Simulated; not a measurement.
# Bi3Se: which structure is lowest, part 4 of 4

Aim: relax 2 candidate structures of Bi3Se by the same steps and rank them by energy.

DFT PBE, scalar-relativistic, plane waves, PAW. The steps go on from the part before.

## Step 7: The relaxation (candidate B)

The input, input.yaml:

```yaml
crystal:
  lattice:
    - [0.0, 3.8523578587, 3.8523578587]
    - [3.8523578587, 0.0, 3.8523578587]
    - [3.8523578587, 3.8523578587, 0.0]
  atoms:
    - { symbol: Bi, position: [0.5, 0.5, 0.5] }
    - { symbol: Bi, position: [0.25, 0.25, 0.25] }
    - { symbol: Bi, position: [0.75, 0.75, 0.75] }
    - { symbol: Se, position: [0.0, 0.0, 0.0] }
basis:
  ecutwfc: 420
kpoints:
  mp_grid: { grid: [10, 10, 10] }
hamiltonian:
  xc: pbe
scf:
  occupations: { method: gaussian, width: 0.1 }
output:
  forces: true
  stress: true
  eigenvalues: true
relax:
  adjacent_minimum: "off"
  f_tol: 0.01
  max_steps: 80
  cell: { stress_tol: 0.05 }
```

On the command line:

```sh
dft run input.yaml --threads 1 --pin off --max-ram 2560MiB --backend cpu --events-out ev --progress --plain --runs-dir out
```

What it wrote:

```text
Warning: RAYON_NUM_THREADS=1 ignored (pool sized by the plan → 1); use --threads N
Engine: dft, x86_64-unknown-linux-gnu
Pseudopotentials: kind: paw
Pseudopotential: Bi, paw, valence charge 15, recommended cutoff 420 eV (normal), Bi.paw
Pseudopotential: Se, paw, valence charge 16, recommended cutoff 420 eV (normal), Se.paw
Functional definition: PBE
  parameter kappa = 0.804
  parameter beta = 0.06672455060314922
  exchange = pbe_x(kappa = kappa, mu = beta*pi^2/3)
  correlation = pbe_c(beta = beta)
Crystal: 4 atoms, lattice volume = 114.343 Å³
Basis set: ecut = 420 eV, 2229 PW (Γ), exchange–correlation on 80×80×80 points (8 copies of the dense FFT grid, shifted against one another)
Bands: 37, of which v1, the nominal top of the filled ones, is band 31 counted from 1 (30 counted from 0)
Symmetry: 48 space group operations
Space group: Fm-3m (ITA 225), of the structure as read, at distance tolerance 4.9e-5 Å
k-points: 47 of 1000
Non-local potential: Bi, projectors of the file, l = 0: 2, l = 1: 2, l = 2: 2, l = 3: 2
Non-local potential: Se, projectors of the file, l = 0: 2, l = 1: 2, l = 2: 3, l = 3: 1
PAW form: soft (Blöchl's): semilocal exchange-correlation on the pseudo side does not see the compensation charge
PAW one-centre angular grid: Bi, 590 points (default); XC on 64 Gauss nodes
PAW one-centre angular grid: Se, 590 points (default); XC on 64 Gauss nodes
Initial density: superposition of atomic densities (neutral atoms: chi_scale 0, normalization atom), corrected by the library's trained network
Initial wavefunctions: pseudopotential atomic-orbital guess
Functional: x = pbe(κ = 0.804, μ = 0.2195149727645171), c = pbe(β = 0.06672455060314922)
SCF iter   1: F=—  HF=-42658.393019 eV  |F-HF|=—  |Δ(HF+E_count)|=         —  Δρ=3.15e-3  dr2=3.18e-2  ethr=1.77e-3  ⟨swp⟩=9.1  Hψ=7909  notcnv=0
preconditioner: auto → Kerker (q_TF=auto, 2.457 Å⁻¹)  [metal: Δε(μ)=0.012 eV  Ē_g=18.647 eV  σ=0.100 eV  W_gap=0.07  n_scr=26 (ndim 8)  ℏωp=24.8 eV  f_vac=0.000  D(μ)=3.31/eV (n_scr^D=14)]
SCF iter   2: F=—  HF=-42658.385964 eV  |F-HF|=—  |Δ(HF+E_count)|=   7.06e-3  Δρ=1.17e-3  dr2=5.00e-3  ethr=5.22e-5  ⟨swp⟩=1.3  Hψ=2306  notcnv=0
SCF iter   3: F=—  HF=-42658.384907 eV  |F-HF|=—  |Δ(HF+E_count)|=   1.06e-3  Δρ=4.55e-4  dr2=5.93e-4  ethr=8.19e-6  ⟨swp⟩=2.0  Hψ=2705  notcnv=0
SCF iter   4: F=—  HF=-42658.384790 eV  |F-HF|=—  |Δ(HF+E_count)|=   1.17e-4  Δρ=2.50e-4  dr2=6.33e-5  ethr=9.71e-7  ⟨swp⟩=2.0  Hψ=2043  notcnv=0
SCF iter   5: F=—  HF=-42658.384792 eV  |F-HF|=—  |Δ(HF+E_count)|=   2.12e-6  Δρ=5.06e-5  dr2=4.60e-6  ethr=1.04e-7  ⟨swp⟩=2.0  Hψ=1903  notcnv=0
SCF iter   6: F=—  HF=-42658.384791 eV  |F-HF|=—  |Δ(HF+E_count)|=   9.02e-7  Δρ=2.10e-5  dr2=5.88e-7  ethr=7.55e-9  ⟨swp⟩=2.0  Hψ=2942  notcnv=0
SCF iter   7: F=-42658.384791 eV  HF=-42658.384791 eV  |F-HF|=6.56e-9  |Δ(HF+E_count)|=   8.96e-9  Δρ=5.25e-6  dr2=2.56e-8  ethr=1.64e-10  ⟨swp⟩=9.5  Hψ=8474  notcnv=0
SCF 1 converged in 7 iterations: F = -42658.384791 eV  dr2 = 2.56e-8
relax step   1: F+E_penalty+E_count = -42658.38479109 eV  Δ(F+E_penalty+E_count) = +0.000e0 eV  max|allowed force component| = 1.156e-17 eV/Å  Δτ_max = 0.0000 Å  P = +0.154 GPa  Ω = 114.343 Å³  (7 SCF iters, dr2 threshold 1.00e-7 eV, accepted)
Crystal: 4 atoms, lattice volume = 114.796 Å³
Initial density: handed on by an earlier stage of this run
Initial wavefunctions: those handed on with the density
iter 1 solved again at ethr=1.30e-7 eV; its pass at ethr=3.10e-3 eV (dr2=7.92e-5 eV) is discarded
SCF iter   1: F=—  HF=-42658.384816 eV  |F-HF|=—  |Δ(HF+E_count)|=         —  Δρ=1.22e-4  dr2=5.03e-5  ethr=1.30e-7  ⟨swp⟩=3.0  Hψ=8644  notcnv=0
preconditioner: auto → Kerker (q_TF=auto, 2.455 Å⁻¹)  [metal: Δε(μ)=0.033 eV  Ē_g=18.665 eV  σ=0.100 eV  W_gap=0.18  n_scr=26 (ndim 8)  ℏωp=24.8 eV  f_vac=0.000  D(μ)=3.23/eV (n_scr^D=14)]
SCF iter   2: F=—  HF=-42658.384821 eV  |F-HF|=—  |Δ(HF+E_count)|=   4.88e-6  Δρ=5.36e-5  dr2=9.00e-6  ethr=8.25e-8  ⟨swp⟩=1.4  Hψ=1761  notcnv=0
SCF iter   3: F=—  HF=-42658.384819 eV  |F-HF|=—  |Δ(HF+E_count)|=   1.90e-6  Δρ=2.50e-5  dr2=1.30e-6  ethr=1.48e-8  ⟨swp⟩=2.1  Hψ=2487  notcnv=0
SCF iter   4: F=—  HF=-42658.384819 eV  |F-HF|=—  |Δ(HF+E_count)|=   2.02e-7  Δρ=1.15e-5  dr2=1.96e-7  ethr=2.13e-9  ⟨swp⟩=2.0  Hψ=3092  notcnv=0
SCF iter   5: F=-42658.384819 eV  HF=-42658.384819 eV  |F-HF|=1.03e-9  |Δ(HF+E_count)|=   1.66e-8  Δρ=2.80e-6  dr2=8.35e-9  ethr=9.77e-11  ⟨swp⟩=6.1  Hψ=6430  notcnv=0
SCF 2 converged in 5 iterations: F = -42658.384819 eV  dr2 = 8.35e-9
relax step   2: F+E_penalty+E_count = -42658.38481869 eV  Δ(F+E_penalty+E_count) = -2.760e-5 eV  max|allowed force component| = 1.052e-16 eV/Å  Δτ_max = 0.0000 Å  P = -0.072 GPa  Ω = 114.796 Å³  energy of the carried Pulay correction = -8.801e-5 eV  (5 SCF iters, dr2 threshold 5.96e-8 eV, accepted)
Crystal: 4 atoms, lattice volume = 114.652 Å³
iter 1 solved again at ethr=1.29e-8 eV; its pass at ethr=3.10e-3 eV (dr2=7.85e-6 eV) is discarded
SCF iter   1: F=—  HF=-42658.384877 eV  |F-HF|=—  |Δ(HF+E_count)|=         —  Δρ=3.81e-5  dr2=5.00e-6  ethr=1.29e-8  ⟨swp⟩=3.0  Hψ=8651  notcnv=0
preconditioner: auto → Kerker (q_TF=auto, 2.456 Å⁻¹)  [metal: Δε(μ)=0.032 eV  Ē_g=18.670 eV  σ=0.100 eV  W_gap=0.18  n_scr=26 (ndim 8)  ℏωp=24.8 eV  f_vac=0.000  D(μ)=3.21/eV (n_scr^D=14)]
SCF iter   2: F=—  HF=-42658.384879 eV  |F-HF|=—  |Δ(HF+E_count)|=   2.18e-6  Δρ=1.64e-5  dr2=8.50e-7  ethr=8.20e-9  ⟨swp⟩=1.4  Hψ=1768  notcnv=0
SCF iter   3: F=—  HF=-42658.384879 eV  |F-HF|=—  |Δ(HF+E_count)|=   1.99e-7  Δρ=7.59e-6  dr2=1.16e-7  ethr=1.39e-9  ⟨swp⟩=2.0  Hψ=2611  notcnv=0
SCF iter   4: F=—  HF=-42658.384879 eV  |F-HF|=—  |Δ(HF+E_count)|=   2.23e-8  Δρ=3.44e-6  dr2=1.69e-8  ethr=1.90e-10  ⟨swp⟩=2.0  Hψ=3150  notcnv=0
SCF iter   5: F=-42658.384879 eV  HF=-42658.384879 eV  |F-HF|=1.16e-10  |Δ(HF+E_count)|=   2.10e-9  Δρ=8.61e-7  dr2=8.64e-10  ethr=2.11e-11  ⟨swp⟩=4.0  Hψ=5333  notcnv=0
SCF 3 converged in 5 iterations: F = -42658.384879 eV  dr2 = 8.64e-10
relax step   3: F+E_penalty+E_count = -42658.38487910 eV  Δ(F+E_penalty+E_count) = -6.041e-5 eV  max|allowed force component| = 1.804e-16 eV/Å  Δτ_max = 0.0000 Å  P = -0.000 GPa  Ω = 114.652 Å³  energy of the carried Pulay correction = -6.006e-5 eV  (5 SCF iters, dr2 threshold 1.29e-8 eV, accepted)
Initial wavefunctions: pseudopotential atomic-orbital guess (no wavefunctions were taken with the density)
iter 1 solved again at ethr=9.87e-8 eV; its pass at ethr=3.10e-3 eV (dr2=6.02e-5 eV) is discarded
SCF iter   1: F=—  HF=-42658.384455 eV  |F-HF|=—  |Δ(HF+E_count)|=         —  Δρ=2.31e-4  dr2=1.27e-6  ethr=9.87e-8  ⟨swp⟩=3.4  Hψ=12945  notcnv=0
preconditioner: auto → Kerker (q_TF=auto, 2.456 Å⁻¹)  [metal: Δε(μ)=0.032 eV  Ē_g=18.670 eV  σ=0.100 eV  W_gap=0.18  n_scr=26 (ndim 8)  ℏωp=24.8 eV  f_vac=0.000  D(μ)=3.22/eV (n_scr^D=14)]
SCF iter   2: F=—  HF=-42658.384823 eV  |F-HF|=—  |Δ(HF+E_count)|=   3.69e-4  Δρ=1.17e-4  dr2=3.25e-7  ethr=2.08e-9  ⟨swp⟩=1.9  Hψ=1978  notcnv=0
SCF iter   3: F=—  HF=-42658.384944 eV  |F-HF|=—  |Δ(HF+E_count)|=   1.21e-4  Δρ=9.35e-7  dr2=1.55e-9  ethr=5.33e-10  ⟨swp⟩=1.0  Hψ=1740  notcnv=0
SCF iter   4: F=—  HF=-42658.384944 eV  |F-HF|=—  |Δ(HF+E_count)|=   1.40e-9  Δρ=2.40e-7  dr2=4.58e-11  ethr=2.54e-12  ⟨swp⟩=2.0  Hψ=3195  notcnv=0
SCF iter   5: F=-42658.384944 eV  HF=-42658.384944 eV  |F-HF|=1.46e-11  |Δ(HF+E_count)|=  1.53e-10  Δρ=1.21e-7  dr2=1.32e-11  ethr=1.00e-12  ⟨swp⟩=6.4  Hψ=7336  notcnv=0
SCF 4 converged in 5 iterations: F = -42658.384944 eV  dr2 = 1.32e-11
relax step   4: F+E_penalty+E_count = -42658.38494447 eV  Δ(F+E_penalty+E_count) = -6.537e-5 eV  max|allowed force component| = 1.584e-16 eV/Å  Δτ_max = 0.0000 Å  P = -0.001 GPa  Ω = 114.652 Å³  stress off target by 6.75e-4 GPa  SCF on the basis re-selected at this cell (its energy is not comparable with the rows above)  (5 SCF iters)
basis re-selected at this cell: Δ(F+E_penalty+E_count) = -6.537e-5 eV, ΔP = -0.000 GPa vs the last step (what re-selecting the basis moved, of the pressure what is left beyond the Pulay correction that the steps carried, after the strain that the cell walked since its last selection, with what the two solves' SCF thresholds leave and, on support functions, any second-order correction that the steps lacked; it is no measure of the basis error at this ecutwfc). This SCF's stress stands 6.75e-4 GPa from its target on what of the cell is left free (relax.cell.stress_tol is 5.00e-2 GPa) and its largest allowed force component is 1.58e-16 eV/Å (relax.f_tol is 1.00e-2 eV/Å): within both
SCF converged after 5 iterations
Free energy (F): -42658.384944 eV
Harris-Foulkes:  -42658.384944 eV  (|F-HF|=1.46e-11)
Internal energy: -42658.368866 eV  (E = F + TS)
E sigma→0 (E₀):  -42658.376905 eV
Entropy (-TS):   -0.016078 eV (-4.020 meV/atom)
Fermi energy:    11.463313 eV
--- Per-component energies (eV) ---
  E_band       = -592.303609
  E_kinetic    = 1022.655464
  E_local      = -6437.872292  (includes V_loc(G=0)·N_el)
  E_nonlocal   = 1085.708481
  E_hartree    = 2454.020283
  E_xc         = -557.918218
  E_vxc        = -530.648723  (∫ρ·V_xc dr)
  E_paw        = -33900.964533  (= ΣΔE_a)
  E_vpaw       = -640.184978  (= ΣTr[D̂ρ^β])
  E_aug_tail   = -0.001894  (compensation charges beyond the density's cutoff)
  E_ewald      = -6323.996157
  E_smearing   = -0.016078  (= −TS)
  E_closure    = 0.000000  (closes the sum)
  Σ components = -42658.384944   (vs F -42658.384944, Δ=0.00e0)
--- Forces (eV/Å), atoms counted from 1 ---
  atom   1  Bi     0.00000000     0.00000000    -0.00000000
  atom   2  Bi     0.00000000     0.00000000     0.00000000
  atom   3  Bi    -0.00000000    -0.00000000    -0.00000000
  atom   4  Se    -0.00000000     0.00000000     0.00000000
  max |Σ_I F_I| component: 9.25e-18 eV/Å
--- Stress (GPa, compression-positive) ---
       -0.000675      -0.000000      -0.000000
       -0.000000      -0.000675      -0.000000
       -0.000000      -0.000000      -0.000675
  P = ⅓ Tr σ = -0.0007 GPa (-0.007 kbar)
--- Band table (eV; the first three rows and the last of 47) ---
  k-point 0: bands = ["-36.1194", "-36.1194", "-36.1194", "-36.1193", "-36.1193", "-11.8221", "-11.8221", "-11.7899", "-11.7899", "-11.7899", "-11.7746", "-11.7746", "-11.7746", "-11.7316", "-11.7316", "-11.3334", "-11.3334", "-11.3334", "-11.3273", "-11.3273", "-2.5848", "0.2191", "1.5690", "3.0570", "8.5324", "8.5324", "8.5324", "9.1095", "9.1095", "9.1095", "9.5838", "9.5838", "9.5838", "15.2683", "15.2683", "15.9486", "15.9486"]
  k-point 1: bands = ["-36.1194", "-36.1194", "-36.1194", "-36.1193", "-36.1193", "-11.8196", "-11.8196", "-11.7934", "-11.7905", "-11.7905", "-11.7744", "-11.7744", "-11.7705", "-11.7338", "-11.7338", "-11.3344", "-11.3327", "-11.3327", "-11.3277", "-11.3277", "-2.5201", "0.1905", "1.5093", "2.9332", "8.0137", "8.3275", "8.3275", "9.1901", "9.1901", "9.5151", "9.7269", "9.7269", "10.3422", "15.2933", "15.4547", "15.4547", "15.9184"]
  k-point 2: bands = ["-36.1194", "-36.1194", "-36.1194", "-36.1193", "-36.1193", "-11.8124", "-11.8124", "-11.7971", "-11.7921", "-11.7921", "-11.7740", "-11.7740", "-11.7654", "-11.7399", "-11.7399", "-11.3369", "-11.3317", "-11.3317", "-11.3279", "-11.3279", "-2.3297", "0.0993", "1.3340", "2.6240", "7.6981", "8.0684", "8.0684", "8.9806", "8.9806", "10.2546", "10.3045", "10.3045", "11.7247", "13.9732", "15.4247", "15.4247", "16.3184"]
  k-point 46: bands = ["-36.1194", "-36.1194", "-36.1194", "-36.1193", "-36.1193", "-11.8031", "-11.7966", "-11.7931", "-11.7907", "-11.7884", "-11.7823", "-11.7803", "-11.7619", "-11.7550", "-11.7459", "-11.3398", "-11.3350", "-11.3333", "-11.3302", "-11.3193", "-1.0944", "0.2091", "0.5051", "0.5120", "7.1632", "7.3105", "8.2159", "8.4031", "11.3019", "11.4952", "12.6228", "12.8179", "13.1149", "13.8367", "14.0271", "14.3248", "18.2118"]
--- Relaxed structure (3 steps of the walk, 3 accepted, 1 SCFs on fresh bases) ---
  F+E_penalty+E_count = -42658.38494447 eV   max|allowed force component| = 1.584e-16 eV/Å   (the final SCF, on the basis selected at the relaxed cell)
  cell:  # Å, volume = 114.6519 Å³
    - [5.4775249353627595e-34, 3.8558233961826143, 3.8558233961826143]
    - [3.8558233961826143, 1.2738430082238982e-35, 3.8558233961826143]
    - [3.8558233961826143, 3.8558233961826143, 2.038148813158236e-34]
  atoms:
    - { symbol: Bi, position: [0.49999999999999994, 0.49999999999999994, 0.49999999999999994] }
    - { symbol: Bi, position: [0.24999999999999997, 0.24999999999999997, 0.24999999999999997] }
    - { symbol: Bi, position: [0.7499999999999999, 0.7499999999999999, 0.7499999999999999] }
    - { symbol: Se, position: [8.970194496477623e-35, -6.099471874600532e-35, -1.9593821069954754e-35] }
```

Wall time 21 s (1 thread of Intel Xeon 6975P-C (Granite Rapids), shared host); peak memory 0.54 GiB.

Relaxation path:

```csv
step,energy from step 1 (eV/cell),largest force component (eV/Å),pressure (GPa),volume (Å³)
1,0.0000,0.0000,0.15,114.34
2,0.0000,0.0000,-0.07,114.80
3,-0.0001,0.0000,0.00,114.65
4,-0.0002,0.0000,0.00,114.65
```

Step 1 is the start. Step 4 repeats the geometry before it on a plane-wave basis chosen anew for that cell, so its energy need not be comparable with the rows above.

Lengths and angles in the start's conventional setting:

|  | before | after | change |
| --- | --- | --- | --- |
| a (Å) | 7.705 | 7.712 | +0.1 % |
| b (Å) | 7.705 | 7.712 | +0.1 % |
| c (Å) | 7.705 | 7.712 | +0.1 % |
| volume (Å³/atom) | 28.59 | 28.66 | +0.3 % |
| shortest distance (Å) | 3.336 | 3.339 | +0.1 % |
| space group (0.01 Å) | Fm-3m | Fm-3m | same |

Forces and stress were held to the start's 48 operations: a distortion of lower symmetry was not tested.

## Step 8: What came out

What follows sums up all 4 parts.

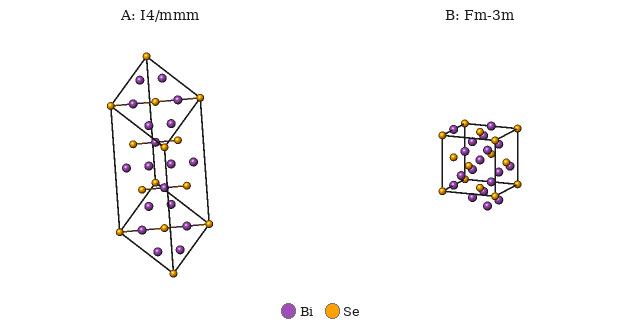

The relaxed structures, one cell each, at one scale.

Formation energies count from the elements, computed with the same settings in runs not shown here.

| candidate | start | space group at the end | atoms | volume (Å³/atom) | energy above the lowest (meV/atom) | gap on the mesh (eV) | formation energy (eV/atom) |
| --- | --- | --- | --- | --- | --- | --- | --- |
| B | anti-BiF3 (D0_3) type (Fm-3m, No. 225) | Fm-3m | 4 | 28.66 | 0.0 | 0.00 | +0.088 |
| A | TiAl3 (D0_22) type (I4/mmm, No. 139) | I4/mmm | 4 | 29.45 | 82.1 | 0.00 | +0.170 |

B (Fm-3m) is lowest, 82 meV/atom under A. Other structures, not tried here, may lie lower. The lowest formation energy here, +0.09 eV/atom, is positive, so the elements lie lower than the structures tried; another structure of the compound can lie lower. The runs treat Bi without spin-orbit coupling. Spin polarisation is off in the runs that give these values; a magnetic solution could lie lower.
